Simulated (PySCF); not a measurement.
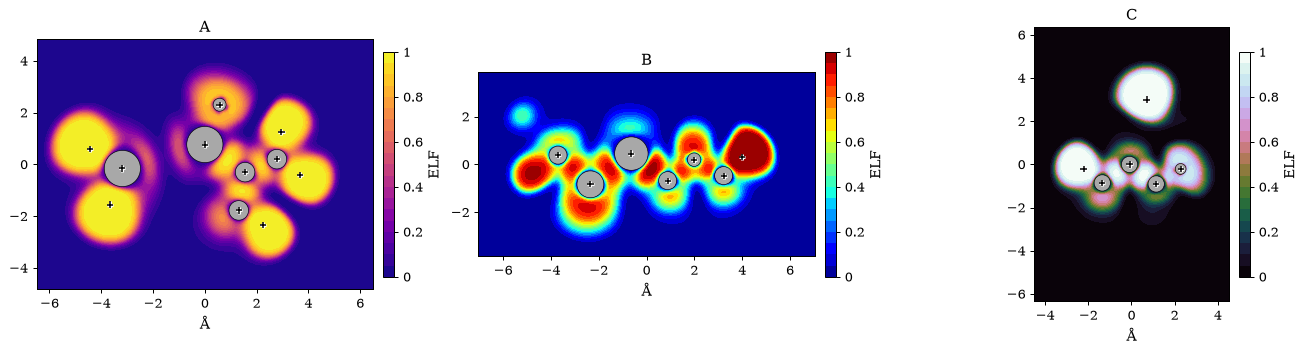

The electron localisation function of 3 systems, each on a plane through atoms (crosses mark nuclei in the plane; grey discs cover the cores).

All numbers below come from PBE0/pcSseg-1, SCF density, gas phase, non-relativistic (PySCF).

System 1: C$_{4}$H$_{12}$OSSi (SMILES CCS[SiH2]COC), the plane of atoms S3, Si4 and C5. Geometry: GFN2-xTB.

```xyz
19

C     3.5117    0.4826   -0.5494
C     2.8860   -0.8418   -0.1631
S     1.4468   -0.6345    0.9523
Si   -0.0861   -0.1114   -0.4495
C    -1.7044   -0.0315    0.5309
O    -2.6990    0.2453   -0.4325
C    -3.9867    0.3548    0.1173
H     4.4005    0.3081   -1.1526
H     2.8127    1.0853   -1.1235
H     3.7977    1.0360    0.3414
H     2.5493   -1.3962   -1.0372
H     3.5902   -1.4529    0.3992
H    -0.1322   -1.1580   -1.4682
H     0.2008    1.1869   -1.0584
H    -1.6852    0.7554    1.2977
H    -1.9248   -0.9752    1.0490
H    -4.0385    1.1778    0.8411
H    -4.2807   -0.5743    0.6216
H    -4.6677    0.5530   -0.7083
```

System 2: C$_{4}$H$_{13}$FSi$_{4}$, the plane of atoms C2, Si4 and F5. Geometry: GFN2-xTB.

```xyz
22

C    -3.0608    0.6852    1.0922
C    -2.1328    0.2034    0.2749
C    -2.4621   -0.2268   -1.1228
Si   -0.3274   -0.0141    0.7730
F    -0.2595    0.5803    2.2995
Si    0.5817   -2.1857    0.5887
Si    2.1781   -1.3564   -0.9381
Si    1.3728    0.8532   -0.6369
C     2.6138    1.9777    0.2721
H    -2.8228    0.9931    2.0961
H    -4.0942    0.7932    0.7955
H    -2.2248   -1.2819   -1.2593
H    -1.8687    0.3388   -1.8412
H    -3.5164   -0.0765   -1.3463
H    -0.3339   -3.2178    0.0767
H     1.1112   -2.8017    1.8121
H     2.0727   -1.8933   -2.3032
H     3.5907   -1.5962   -0.6087
H     0.9568    1.6266   -1.8260
H     3.4897    2.1876   -0.3357
H     2.1694    2.9295    0.5491
H     2.9561    1.5014    1.1867
```

System 3: C$_{3}$H$_{9}$F$_{3}$OSi$_{2}$ (SMILES C[C@H](O[SiH2][SiH3])C(F)(F)F), the plane of atoms C2, C1 and H12. Geometry: GFN2-xTB.

```yaml
atoms:
  - { symbol: C, position_ang: [-1.9117, 0.0227, -1.3369] }
  - { symbol: C, position_ang: [-1.1555, 0.3730, -0.0601] }
  - { symbol: O, position_ang: [0.1746, 0.0237, -0.1876] }
  - { symbol: Si, position_ang: [1.4732, 0.5205, 0.6824] }
  - { symbol: Si, position_ang: [3.1333, -0.3438, -0.6457] }
  - { symbol: C, position_ang: [-1.7649, -0.3806, 1.1243] }
  - { symbol: F, position_ang: [-3.0924, -0.1960, 1.2084] }
  - { symbol: F, position_ang: [-1.2582, 0.0258, 2.2974] }
  - { symbol: F, position_ang: [-1.5617, -1.6986, 1.0504] }
  - { symbol: H, position_ang: [-2.9602, 0.2924, -1.2459] }
  - { symbol: H, position_ang: [-1.8246, -1.0446, -1.5263] }
  - { symbol: H, position_ang: [-1.4697, 0.5635, -2.1688] }
  - { symbol: H, position_ang: [-1.2568, 1.4438, 0.1734] }
  - { symbol: H, position_ang: [1.4046, 0.0382, 2.0666] }
  - { symbol: H, position_ang: [1.3696, 1.9857, 0.7979] }
  - { symbol: H, position_ang: [4.4300, 0.0568, -0.0894] }
  - { symbol: H, position_ang: [3.1180, 0.1315, -2.0346] }
  - { symbol: H, position_ang: [3.1436, -1.8077, -0.7237] }
```

Match each panel to its system.

Panel A is system 2, C$_{4}$H$_{13}$FSi$_{4}$: the plane holds C, Si, F and H. C–C (1.33 Å): the ELF peaks at about 0.90 between the atoms (a multiple bond). Panel B is system 1, C$_{4}$H$_{12}$OSSi: the plane holds C, S, Si, O and H. C–O (1.40 Å): the ELF peaks at about 0.90 between the atoms; a polar covalent bond. Panel C is system 3, C$_{3}$H$_{9}$F$_{3}$OSi$_{2}$: the plane holds C, F and H. C–F (1.34 Å): the ELF peaks at about 0.85 between the atoms (a shared but strongly polarised pair).

Run times: 3 timed runs behind this (PBE0/pcSseg-1 NMR shielding; inputs of 18 to 22 atoms) took 41 s to 1.9 min of wall time each, on one thread of Arm Neoverse V1 or Arm Neoverse V2. The hosts were shared, so the times are rough.
